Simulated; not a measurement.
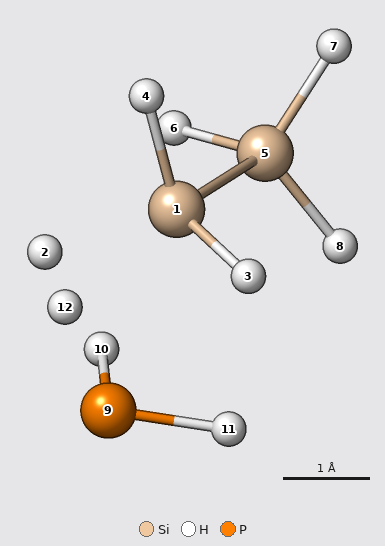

Figure 1. The structure as given in the input (ball-and-stick view, seen at a tilt; atoms are numbered from 1 in the order of the input). Bond lengths as drawn: H–P 1.43 Å, H–Si 1.49 to 1.52 Å and Si–Si 2.37 Å.

**Run report: Si2PH9, molecular dynamics (part 1 of 3)**

The run: molecular dynamics of Si2PH9. Method and program: RKS revPBE-D4/6-31G*.

It belongs to a series of runs on one base structure; here: dynamics from the highest image of the converged band. Figures and captions count atoms from 1; the log counts them from 0 in places.

The input:
```yaml
crystal:
  periodic: [false, false, false]
  atoms:
    - { symbol: Si, position_ang: [-0.000479, -0.225701, 0.092963] }
    - { symbol: H, position_ang: [0.430383, 0.37875, 1.72171] }
    - { symbol: H, position_ang: [1.26118, 0.257458, -0.543139] }
    - { symbol: H, position_ang: [-0.990742, 0.925661, 0.150949] }
    - { symbol: Si, position_ang: [-1.198649, -1.89402, -1.093102] }
    - { symbol: H, position_ang: [-2.096337, -2.612092, -0.127735] }
    - { symbol: H, position_ang: [-2.06335, -1.266845, -2.157466] }
    - { symbol: H, position_ang: [-0.263815, -2.885954, -1.717276] }
    - { symbol: P, position_ang: [1.400313, -2.29896, 1.379694] }
    - { symbol: H, position_ang: [0.237889, -3.132728, 1.282804] }
    - { symbol: H, position_ang: [1.860614, -2.557105, 0.049064] }
    - { symbol: H, position_ang: [0.747795, -0.582064, 1.624836] }
basis:
  gaussian: { orbitals: "6-31G*" }
hamiltonian:
  xc: revpbe
  dispersion: d4
md:
  timestep: 0.5
  n_steps: 200
  ensemble: nve
  temperature: 300.0
  initial_velocities: maxwell_boltzmann
  seed: 9291
```

Run on 1 thread of AMD EPYC (Zen 3), 24 GiB of memory available, shared host.

Launch command:
```bash
dft run input.yaml --threads 1 --pin off --max-ram 2048MiB --backend cpu --events-out ev --progress --plain --runs-dir out
```

What the program printed:
```
Engine: dft, x86_64-unknown-linux-gnu
Functional definition: revPBE
  parameter kappa = 1.245
  parameter beta = 0.06672455060314922
  exchange = pbe_x(kappa = kappa, mu = beta*pi^2/3)
  correlation = pbe_c(beta = beta)
1034 factors; their error is unknown
mean field evaluation 1: about -25179.0833 eV, gradient 1.6e1 eV
mean field evaluation 2: about -25178.2535 eV, gradient 2.2e1 eV
mean field evaluation 4: about -25180.2150 eV, gradient 1.6e0 eV
mean field evaluation 8: about -25180.2257 eV, gradient 2.7e-2 eV
mean field evaluation 16: about -25180.1445 eV, gradient 1.6e-5 eV
mean field -25180.14445873 eV, -925.3532411436 hartree, gradient 1.6e-5 eV, S^2 0.000000; 0 other end points of the search recorded, 0 dependent functions left out
the calculation of the forces begins
reference -25180.14451039 eV, -925.3532430420 hartree; 26, 26 occupied and 49, 49 virtual orbitals, 1034 factors
md step     0: t =     0.00 fs  T =   300.0 K  F+E_penalty+E_count = -25180.94935987 eV  E_kin = 0.387780 eV  conserved = -25180.56157987 eV  (26 SCF iters)
these checks for a lower state are left out or cut short: starts, cluster_reference, orbital_swaps, neighbouring_geometries, increment
1034 factors; their error is unknown
mean field -25180.14201512 eV, -925.3531513425 hartree, gradient 9.1e-6 eV, S^2 0.000000; 0 other end points of the search recorded, 0 dependent functions left out
the calculation of the forces begins
reference -25180.14206680 eV, -925.3531532417 hartree; 26, 26 occupied and 49, 49 virtual orbitals, 1034 factors
md step     1: t =     0.50 fs  T =   298.1 K  F+E_penalty+E_count = -25180.94692300 eV  E_kin = 0.385355 eV  conserved = -25180.56156849 eV  (27 SCF iters, 3 dispersion substeps)
[... from here on the SCF iterations and repeated set-up lines of each step are left out, up to the last step ...]
md step     2: t =     1.00 fs  T =   292.6 K  F+E_penalty+E_count = -25180.93972754 eV  E_kin = 0.378196 eV  conserved = -25180.56153182 eV  (28 SCF iters, 3 dispersion substeps)
md step     3: t =     1.50 fs  T =   283.8 K  F+E_penalty+E_count = -25180.92837932 eV  E_kin = 0.366903 eV  conserved = -25180.56147600 eV  (28 SCF iters, 3 dispersion substeps)
md step     4: t =     2.00 fs  T =   272.6 K  F+E_penalty+E_count = -25180.91380588 eV  E_kin = 0.352397 eV  conserved = -25180.56140913 eV  (28 SCF iters, 3 dispersion substeps)
md step     5: t =     2.50 fs  T =   259.8 K  F+E_penalty+E_count = -25180.89712375 eV  E_kin = 0.335784 eV  conserved = -25180.56134020 eV  (28 SCF iters, 3 dispersion substeps)
md step     6: t =     3.00 fs  T =   246.2 K  F+E_penalty+E_count = -25180.87949061 eV  E_kin = 0.318213 eV  conserved = -25180.56127800 eV  (28 SCF iters, 3 dispersion substeps)
md step     7: t =     3.50 fs  T =   232.7 K  F+E_penalty+E_count = -25180.86196533 eV  E_kin = 0.300736 eV  conserved = -25180.56122899 eV  (28 SCF iters, 3 dispersion substeps)
md step     8: t =     4.00 fs  T =   219.9 K  F+E_penalty+E_count = -25180.84539886 eV  E_kin = 0.284201 eV  conserved = -25180.56119784 eV  (28 SCF iters, 3 dispersion substeps)
md step     9: t =     4.50 fs  T =   208.2 K  F+E_penalty+E_count = -25180.83036177 eV  E_kin = 0.269176 eV  conserved = -25180.56118595 eV  (28 SCF iters, 3 dispersion substeps)
md step    10: t =     5.00 fs  T =   198.0 K  F+E_penalty+E_count = -25180.81711573 eV  E_kin = 0.255923 eV  conserved = -25180.56119265 eV  (28 SCF iters, 3 dispersion substeps)
md step    11: t =     5.50 fs  T =   189.1 K  F+E_penalty+E_count = -25180.80561945 eV  E_kin = 0.244406 eV  conserved = -25180.56121363 eV  (28 SCF iters, 3 dispersion substeps)
md step    12: t =     6.00 fs  T =   181.3 K  F+E_penalty+E_count = -25180.79557139 eV  E_kin = 0.234329 eV  conserved = -25180.56124268 eV  (28 SCF iters, 3 dispersion substeps)
md step    13: t =     6.50 fs  T =   174.2 K  F+E_penalty+E_count = -25180.78648533 eV  E_kin = 0.225214 eV  conserved = -25180.56127131 eV  (28 SCF iters, 3 dispersion substeps)
md step    14: t =     7.00 fs  T =   167.5 K  F+E_penalty+E_count = -25180.77781263 eV  E_kin = 0.216522 eV  conserved = -25180.56129050 eV  (28 SCF iters, 3 dispersion substeps)
md step    15: t =     7.50 fs  T =   160.8 K  F+E_penalty+E_count = -25180.76910897 eV  E_kin = 0.207817 eV  conserved = -25180.56129216 eV  (28 SCF iters, 3 dispersion substeps)
md step    16: t =     8.00 fs  T =   153.9 K  F+E_penalty+E_count = -25180.76021145 eV  E_kin = 0.198940 eV  conserved = -25180.56127160 eV  (28 SCF iters, 3 dispersion substeps)
md step    17: t =     8.50 fs  T =   147.1 K  F+E_penalty+E_count = -25180.75135724 eV  E_kin = 0.190128 eV  conserved = -25180.56122932 eV  (28 SCF iters, 3 dispersion substeps)
md step    18: t =     9.00 fs  T =   140.8 K  F+E_penalty+E_count = -25180.74319282 eV  E_kin = 0.182022 eV  conserved = -25180.56117097 eV  (27 SCF iters, 3 dispersion substeps)
md step    19: t =     9.50 fs  T =   135.8 K  F+E_penalty+E_count = -25180.73667548 eV  E_kin = 0.175571 eV  conserved = -25180.56110400 eV  (28 SCF iters, 3 dispersion substeps)
md step    20: t =    10.00 fs  T =   133.0 K  F+E_penalty+E_count = -25180.73291733 eV  E_kin = 0.171880 eV  conserved = -25180.56103780 eV  (23 SCF iters, 3 dispersion substeps)
md step    21: t =    10.50 fs  T =   133.1 K  F+E_penalty+E_count = -25180.73301452 eV  E_kin = 0.172033 eV  conserved = -25180.56098113 eV  (28 SCF iters, 3 dispersion substeps)
md step    22: t =    11.00 fs  T =   136.9 K  F+E_penalty+E_count = -25180.73790200 eV  E_kin = 0.176963 eV  conserved = -25180.56093884 eV  (28 SCF iters, 3 dispersion substeps)
md step    23: t =    11.50 fs  T =   144.9 K  F+E_penalty+E_count = -25180.74825868 eV  E_kin = 0.187347 eV  conserved = -25180.56091206 eV  (28 SCF iters, 3 dispersion substeps)
md step    24: t =    12.00 fs  T =   157.5 K  F+E_penalty+E_count = -25180.76445699 eV  E_kin = 0.203555 eV  conserved = -25180.56090166 eV  (28 SCF iters, 3 dispersion substeps)
md step    25: t =    12.50 fs  T =   174.5 K  F+E_penalty+E_count = -25180.78650668 eV  E_kin = 0.225598 eV  conserved = -25180.56090908 eV  (28 SCF iters, 3 dispersion substeps)
md step    26: t =    13.00 fs  T =   195.7 K  F+E_penalty+E_count = -25180.81391267 eV  E_kin = 0.252970 eV  conserved = -25180.56094228 eV  (28 SCF iters, 3 dispersion substeps)
md step    27: t =    13.50 fs  T =   220.0 K  F+E_penalty+E_count = -25180.84539796 eV  E_kin = 0.284388 eV  conserved = -25180.56101011 eV  (27 SCF iters, 3 dispersion substeps)
md step    28: t =    14.00 fs  T =   246.0 K  F+E_penalty+E_count = -25180.87910658 eV  E_kin = 0.318027 eV  conserved = -25180.56107951 eV  (27 SCF iters, 3 dispersion substeps)
md step    29: t =    14.50 fs  T =   273.9 K  F+E_penalty+E_count = -25180.91511303 eV  E_kin = 0.354038 eV  conserved = -25180.56107516 eV  (27 SCF iters, 3 dispersion substeps)
md step    30: t =    15.00 fs  T =   306.5 K  F+E_penalty+E_count = -25180.95726458 eV  E_kin = 0.396183 eV  conserved = -25180.56108133 eV  (27 SCF iters, 3 dispersion substeps)
md step    31: t =    15.50 fs  T =   345.4 K  F+E_penalty+E_count = -25181.00770403 eV  E_kin = 0.446446 eV  conserved = -25180.56125777 eV  (27 SCF iters, 3 dispersion substeps)
md step    32: t =    16.00 fs  T =   388.1 K  F+E_penalty+E_count = -25181.06320342 eV  E_kin = 0.501600 eV  conserved = -25180.56160331 eV  (27 SCF iters, 3 dispersion substeps)
md step    33: t =    16.50 fs  T =   430.1 K  F+E_penalty+E_count = -25181.11796686 eV  E_kin = 0.555981 eV  conserved = -25180.56198550 eV  (27 SCF iters, 3 dispersion substeps)
md step    34: t =    17.00 fs  T =   468.0 K  F+E_penalty+E_count = -25181.16704249 eV  E_kin = 0.604903 eV  conserved = -25180.56213998 eV  (27 SCF iters, 3 dispersion substeps)
md step    35: t =    17.50 fs  T =   501.4 K  F+E_penalty+E_count = -25181.20990568 eV  E_kin = 0.648129 eV  conserved = -25180.56177634 eV  (27 SCF iters, 3 dispersion substeps)
md step    36: t =    18.00 fs  T =   536.0 K  F+E_penalty+E_count = -25181.25385214 eV  E_kin = 0.692895 eV  conserved = -25180.56095707 eV  (27 SCF iters, 3 dispersion substeps)
md step    37: t =    18.50 fs  T =   581.6 K  F+E_penalty+E_count = -25181.31210629 eV  E_kin = 0.751748 eV  conserved = -25180.56035807 eV  (27 SCF iters, 3 dispersion substeps)
md step    38: t =    19.00 fs  T =   644.5 K  F+E_penalty+E_count = -25181.39371658 eV  E_kin = 0.833027 eV  conserved = -25180.56068949 eV  (27 SCF iters, 3 dispersion substeps)
md step    39: t =    19.50 fs  T =   721.0 K  F+E_penalty+E_count = -25181.49371526 eV  E_kin = 0.931945 eV  conserved = -25180.56177038 eV  (27 SCF iters, 3 dispersion substeps)
md step    40: t =    20.00 fs  T =   799.2 K  F+E_penalty+E_count = -25181.59582369 eV  E_kin = 1.033098 eV  conserved = -25180.56272554 eV  (27 SCF iters, 3 dispersion substeps)
md step    41: t =    20.50 fs  T =   868.1 K  F+E_penalty+E_count = -25181.68505928 eV  E_kin = 1.122074 eV  conserved = -25180.56298573 eV  (26 SCF iters, 3 dispersion substeps)
md step    42: t =    21.00 fs  T =   923.7 K  F+E_penalty+E_count = -25181.75663962 eV  E_kin = 1.194008 eV  conserved = -25180.56263163 eV  (26 SCF iters, 3 dispersion substeps)
md step    43: t =    21.50 fs  T =   969.8 K  F+E_penalty+E_count = -25181.81554648 eV  E_kin = 1.253504 eV  conserved = -25180.56204224 eV  (27 SCF iters, 3 dispersion substeps)
md step    44: t =    22.00 fs  T =  1012.9 K  F+E_penalty+E_count = -25181.87079824 eV  E_kin = 1.309248 eV  conserved = -25180.56155016 eV  (27 SCF iters, 3 dispersion substeps)
md step    45: t =    22.50 fs  T =  1058.5 K  F+E_penalty+E_count = -25181.92948253 eV  E_kin = 1.368195 eV  conserved = -25180.56128779 eV  (26 SCF iters, 3 dispersion substeps)
md step    46: t =    23.00 fs  T =  1108.8 K  F+E_penalty+E_count = -25181.99442686 eV  E_kin = 1.433228 eV  conserved = -25180.56119868 eV  (25 SCF iters, 3 dispersion substeps)
md step    47: t =    23.50 fs  T =  1164.3 K  F+E_penalty+E_count = -25182.06622199 eV  E_kin = 1.504983 eV  conserved = -25180.56123933 eV  (26 SCF iters, 3 dispersion substeps)
md step    48: t =    24.00 fs  T =  1224.8 K  F+E_penalty+E_count = -25182.14477517 eV  E_kin = 1.583240 eV  conserved = -25180.56153514 eV  (26 SCF iters, 3 dispersion substeps)
md step    49: t =    24.50 fs  T =  1287.5 K  F+E_penalty+E_count = -25182.22648248 eV  E_kin = 1.664281 eV  conserved = -25180.56220187 eV  (27 SCF iters, 3 dispersion substeps)
md step    50: t =    25.00 fs  T =  1345.0 K  F+E_penalty+E_count = -25182.30149808 eV  E_kin = 1.738488 eV  conserved = -25180.56301005 eV  (27 SCF iters, 3 dispersion substeps)
md step    51: t =    25.50 fs  T =  1388.4 K  F+E_penalty+E_count = -25182.35801353 eV  E_kin = 1.794649 eV  conserved = -25180.56336463 eV  (25 SCF iters, 3 dispersion substeps)
md step    52: t =    26.00 fs  T =  1415.3 K  F+E_penalty+E_count = -25182.39206610 eV  E_kin = 1.829404 eV  conserved = -25180.56266213 eV  (26 SCF iters, 3 dispersion substeps)
md step    53: t =    26.50 fs  T =  1434.8 K  F+E_penalty+E_count = -25182.41573478 eV  E_kin = 1.854611 eV  conserved = -25180.56112400 eV  (28 SCF iters, 3 dispersion substeps)
md step    54: t =    27.00 fs  T =  1463.9 K  F+E_penalty+E_count = -25182.45236738 eV  E_kin = 1.892185 eV  conserved = -25180.56018279 eV  (27 SCF iters, 3 dispersion substeps)
md step    55: t =    27.50 fs  T =  1512.2 K  F+E_penalty+E_count = -25182.51564334 eV  E_kin = 1.954718 eV  conserved = -25180.56092569 eV  (27 SCF iters, 3 dispersion substeps)
md step    56: t =    28.00 fs  T =  1572.1 K  F+E_penalty+E_count = -25182.59461676 eV  E_kin = 2.032117 eV  conserved = -25180.56249944 eV  (26 SCF iters, 3 dispersion substeps)
md step    57: t =    28.50 fs  T =  1626.3 K  F+E_penalty+E_count = -25182.66548743 eV  E_kin = 2.102116 eV  conserved = -25180.56337102 eV  (27 SCF iters, 3 dispersion substeps)
md step    58: t =    29.00 fs  T =  1663.8 K  F+E_penalty+E_count = -25182.71376441 eV  E_kin = 2.150651 eV  conserved = -25180.56311370 eV  (27 SCF iters, 3 dispersion substeps)
md step    59: t =    29.50 fs  T =  1686.3 K  F+E_penalty+E_count = -25182.74191697 eV  E_kin = 2.179659 eV  conserved = -25180.56225790 eV  (27 SCF iters, 3 dispersion substeps)
md step    60: t =    30.00 fs  T =  1702.7 K  F+E_penalty+E_count = -25182.76238193 eV  E_kin = 2.200951 eV  conserved = -25180.56143091 eV  (27 SCF iters, 3 dispersion substeps)
md step    61: t =    30.50 fs  T =  1722.6 K  F+E_penalty+E_count = -25182.78755127 eV  E_kin = 2.226601 eV  conserved = -25180.56095011 eV  (27 SCF iters, 3 dispersion substeps)
md step    62: t =    31.00 fs  T =  1751.1 K  F+E_penalty+E_count = -25182.82430451 eV  E_kin = 2.263480 eV  conserved = -25180.56082490 eV  (27 SCF iters, 3 dispersion substeps)
md step    63: t =    31.50 fs  T =  1789.7 K  F+E_penalty+E_count = -25182.87436941 eV  E_kin = 2.313338 eV  conserved = -25180.56103132 eV  (26 SCF iters, 3 dispersion substeps)
md step    64: t =    32.00 fs  T =  1836.1 K  F+E_penalty+E_count = -25182.93498866 eV  E_kin = 2.373354 eV  conserved = -25180.56163500 eV  (27 SCF iters, 3 dispersion substeps)
md step    65: t =    32.50 fs  T =  1883.5 K  F+E_penalty+E_count = -25182.99719333 eV  E_kin = 2.434639 eV  conserved = -25180.56255454 eV  (27 SCF iters, 3 dispersion substeps)
md step    66: t =    33.00 fs  T =  1921.4 K  F+E_penalty+E_count = -25183.04699604 eV  E_kin = 2.483643 eV  conserved = -25180.56335262 eV  (27 SCF iters, 3 dispersion substeps)
md step    67: t =    33.50 fs  T =  1941.6 K  F+E_penalty+E_count = -25183.07300563 eV  E_kin = 2.509663 eV  conserved = -25180.56334283 eV  (27 SCF iters, 3 dispersion substeps)
md step    68: t =    34.00 fs  T =  1945.5 K  F+E_penalty+E_count = -25183.07690009 eV  E_kin = 2.514745 eV  conserved = -25180.56215498 eV  (27 SCF iters, 3 dispersion substeps)
md step    69: t =    34.50 fs  T =  1947.2 K  F+E_penalty+E_count = -25183.07760313 eV  E_kin = 2.516990 eV  conserved = -25180.56061291 eV  (27 SCF iters, 3 dispersion substeps)
md step    70: t =    35.00 fs  T =  1963.3 K  F+E_penalty+E_count = -25183.09806232 eV  E_kin = 2.537711 eV  conserved = -25180.56035143 eV  (27 SCF iters, 3 dispersion substeps)
md step    71: t =    35.50 fs  T =  1996.3 K  F+E_penalty+E_count = -25183.14208290 eV  E_kin = 2.580391 eV  conserved = -25180.56169150 eV  (27 SCF iters, 3 dispersion substeps)
md step    72: t =    36.00 fs  T =  2032.2 K  F+E_penalty+E_count = -25183.18993202 eV  E_kin = 2.626780 eV  conserved = -25180.56315220 eV  (27 SCF iters, 3 dispersion substeps)
md step    73: t =    36.50 fs  T =  2054.4 K  F+E_penalty+E_count = -25183.21898799 eV  E_kin = 2.655466 eV  conserved = -25180.56352238 eV  (27 SCF iters, 3 dispersion substeps)
md step    74: t =    37.00 fs  T =  2057.2 K  F+E_penalty+E_count = -25183.22208409 eV  E_kin = 2.659193 eV  conserved = -25180.56289120 eV  (27 SCF iters, 3 dispersion substeps)
md step    75: t =    37.50 fs  T =  2046.8 K  F+E_penalty+E_count = -25183.20767123 eV  E_kin = 2.645741 eV  conserved = -25180.56192975 eV  (27 SCF iters, 3 dispersion substeps)
md step    76: t =    38.00 fs  T =  2033.9 K  F+E_penalty+E_count = -25183.19013618 eV  E_kin = 2.628973 eV  conserved = -25180.56116328 eV  (27 SCF iters, 3 dispersion substeps)
md step    77: t =    38.50 fs  T =  2027.2 K  F+E_penalty+E_count = -25183.18115738 eV  E_kin = 2.620363 eV  conserved = -25180.56079427 eV  (27 SCF iters, 3 dispersion substeps)
md step    78: t =    39.00 fs  T =  2031.1 K  F+E_penalty+E_count = -25183.18628158 eV  E_kin = 2.625444 eV  conserved = -25180.56083795 eV  (27 SCF iters, 3 dispersion substeps)
md step    79: t =    39.50 fs  T =  2045.2 K  F+E_penalty+E_count = -25183.20495562 eV  E_kin = 2.643649 eV  conserved = -25180.56130649 eV  (27 SCF iters, 3 dispersion substeps)
md step    80: t =    40.00 fs  T =  2064.1 K  F+E_penalty+E_count = -25183.23016723 eV  E_kin = 2.668013 eV  conserved = -25180.56215390 eV  (25 SCF iters, 3 dispersion substeps)
md step    81: t =    40.50 fs  T =  2077.9 K  F+E_penalty+E_count = -25183.24899523 eV  E_kin = 2.685920 eV  conserved = -25180.56307484 eV  (26 SCF iters, 3 dispersion substeps)
md step    82: t =    41.00 fs  T =  2076.8 K  F+E_penalty+E_count = -25183.24792865 eV  E_kin = 2.684476 eV  conserved = -25180.56345307 eV  (26 SCF iters, 3 dispersion substeps)
md step    83: t =    41.50 fs  T =  2057.8 K  F+E_penalty+E_count = -25183.22265343 eV  E_kin = 2.659963 eV  conserved = -25180.56269046 eV  (26 SCF iters, 3 dispersion substeps)
md step    84: t =    42.00 fs  T =  2030.9 K  F+E_penalty+E_count = -25183.18615159 eV  E_kin = 2.625087 eV  conserved = -25180.56106427 eV  (26 SCF iters, 3 dispersion substeps)
md step    85: t =    42.50 fs  T =  2013.8 K  F+E_penalty+E_count = -25183.16312387 eV  E_kin = 2.603036 eV  conserved = -25180.56008797 eV  (27 SCF iters, 3 dispersion substeps)
md step    86: t =    43.00 fs  T =  2016.9 K  F+E_penalty+E_count = -25183.16788218 eV  E_kin = 2.607029 eV  conserved = -25180.56085325 eV  (27 SCF iters, 3 dispersion substeps)
md step    87: t =    43.50 fs  T =  2032.2 K  F+E_penalty+E_count = -25183.18928472 eV  E_kin = 2.626851 eV  conserved = -25180.56243393 eV  (26 SCF iters, 3 dispersion substeps)
md step    88: t =    44.00 fs  T =  2042.6 K  F+E_penalty+E_count = -25183.20348694 eV  E_kin = 2.640225 eV  conserved = -25180.56326172 eV  (26 SCF iters, 3 dispersion substeps)
md step    89: t =    44.50 fs  T =  2037.5 K  F+E_penalty+E_count = -25183.19662402 eV  E_kin = 2.633685 eV  conserved = -25180.56293949 eV  (25 SCF iters, 3 dispersion substeps)
md step    90: t =    45.00 fs  T =  2019.2 K  F+E_penalty+E_count = -25183.17208888 eV  E_kin = 2.610065 eV  conserved = -25180.56202419 eV  (25 SCF iters, 3 dispersion substeps)
md step    91: t =    45.50 fs  T =  1997.6 K  F+E_penalty+E_count = -25183.14319353 eV  E_kin = 2.582051 eV  conserved = -25180.56114291 eV  (25 SCF iters, 3 dispersion substeps)
md step    92: t =    46.00 fs  T =  1982.6 K  F+E_penalty+E_count = -25183.12339585 eV  E_kin = 2.562769 eV  conserved = -25180.56062646 eV  (25 SCF iters, 3 dispersion substeps)
md step    93: t =    46.50 fs  T =  1980.6 K  F+E_penalty+E_count = -25183.12064238 eV  E_kin = 2.560090 eV  conserved = -25180.56055228 eV  (26 SCF iters, 3 dispersion substeps)
md step    94: t =    47.00 fs  T =  1992.2 K  F+E_penalty+E_count = -25183.13609946 eV  E_kin = 2.575177 eV  conserved = -25180.56092277 eV  (26 SCF iters, 3 dispersion substeps)
md step    95: t =    47.50 fs  T =  2013.3 K  F+E_penalty+E_count = -25183.16414922 eV  E_kin = 2.602442 eV  conserved = -25180.56170725 eV  (26 SCF iters, 3 dispersion substeps)
md step    96: t =    48.00 fs  T =  2034.7 K  F+E_penalty+E_count = -25183.19277609 eV  E_kin = 2.630083 eV  conserved = -25180.56269272 eV  (26 SCF iters, 3 dispersion substeps)
md step    97: t =    48.50 fs  T =  2045.4 K  F+E_penalty+E_count = -25183.20728675 eV  E_kin = 2.643929 eV  conserved = -25180.56335771 eV  (25 SCF iters, 3 dispersion substeps)
md step    98: t =    49.00 fs  T =  2039.1 K  F+E_penalty+E_count = -25183.19881755 eV  E_kin = 2.635787 eV  conserved = -25180.56303029 eV  (26 SCF iters, 3 dispersion substeps)
md step    99: t =    49.50 fs  T =  2021.0 K  F+E_penalty+E_count = -25183.17399479 eV  E_kin = 2.612392 eV  conserved = -25180.56160315 eV  (27 SCF iters, 3 dispersion substeps)
md step   100: t =    50.00 fs  T =  2007.4 K  F+E_penalty+E_count = -25183.15502914 eV  E_kin = 2.594757 eV  conserved = -25180.56027240 eV  (26 SCF iters, 3 dispersion substeps)
```

Cost: the revPBE-D4/6-31G* dynamics run behind this (12 atoms in its input) took 6.9 min of wall time on one thread of AMD EPYC 7B13 (Zen 3). The machine was shared, and the program was a development build.
